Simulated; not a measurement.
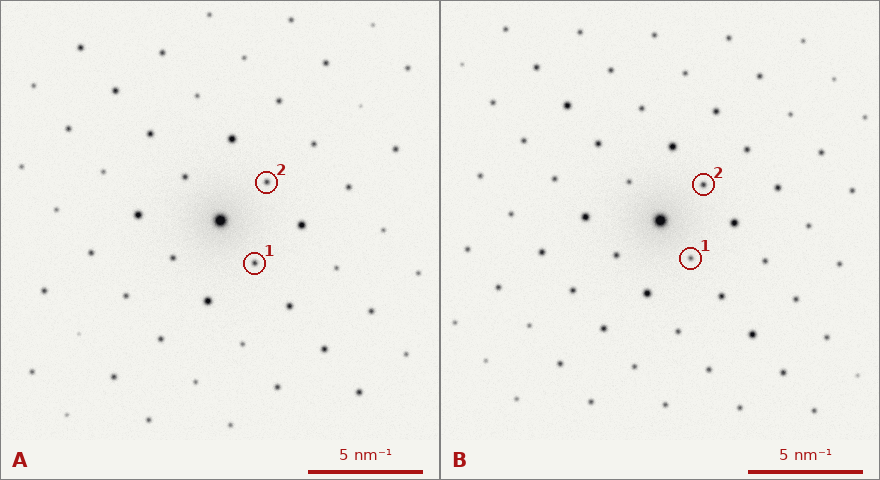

Kinematic electron diffraction patterns (200 kV, B = 0.5 Å², same scale) along [011] of the run's own cell, for the start and the end of one relaxation of Ga2S with the program, DFT PBE, scalar-relativistic, plane waves, PAW. k mesh 8×8×6. The start is a generated model structure, and the relaxation ends in the nearest stationary point of its symmetry, not necessarily the ground state. Spot 1 is -1 0 0 and spot 2 is 0 -1 1 in both.

Start structure:

```yaml
crystal:
  lattice:
    - [4.61305, 0.00000, 0.00000]
    - [0.00000, 4.61305, 0.00000]
    - [0.00000, 0.00000, 8.39318]
  atoms:
    - { symbol: Ga, position: [0.70901, 0.29099, 0.38159] }
    - { symbol: Ga, position: [0.29099, 0.70901, 0.38159] }
    - { symbol: Ga, position: [0.29099, 0.29099, 0.61841] }
    - { symbol: Ga, position: [0.70901, 0.70901, 0.61841] }
    - { symbol: S, position: [0.00000, 0.00000, 0.22645] }
    - { symbol: S, position: [0.00000, 0.00000, 0.77355] }
```

Which pattern belongs to the start structure, and which to the relaxed one?

Answer. B is the start: its cell gives d(1) = 4.613 Å, d(2) = 4.043 Å and an angle of 90.0°. A is the relaxed structure, with d(1) = 4.087 Å (-11.4 %), d(2) = 3.748 Å (-7.3 %) and 90.0°.

Name reflections whose intensity changes strongly on relaxation.

Answer. 2 -1 1 goes from 14 to 5.1 % of the strongest spot; 1 0 0 goes from 8.1 to 19 % of the strongest spot; 3 0 0 goes from 79 to 37 % of the strongest spot.

What did the relaxation do to the structure and the energy?

Answer. The volume changed by -12.1 % to 26.18 Å³ an atom; with the mean shift removed, the atoms moved by up to 0.21 Å relative to the cell; the space group stayed P-42m (No. 111); the free energy fell by 38 meV an atom. Relaxed cell: a = 4.087 Å, b = 4.087 Å, c = 9.404 Å, α = 90.00°, β = 90.00°, γ = 90.00°.

Time and hardware: the PBE cell relaxation behind this (6 atoms in its input) needed 13 min on one thread of Arm Neoverse V2, with a peak memory of 0.57 GiB. Command: `dft run input.yaml --threads 1 --pin off --max-ram 2560MiB --backend cpu --events-out ev --progress --plain --runs-dir out`. The host was shared with other jobs. The program was a development build.
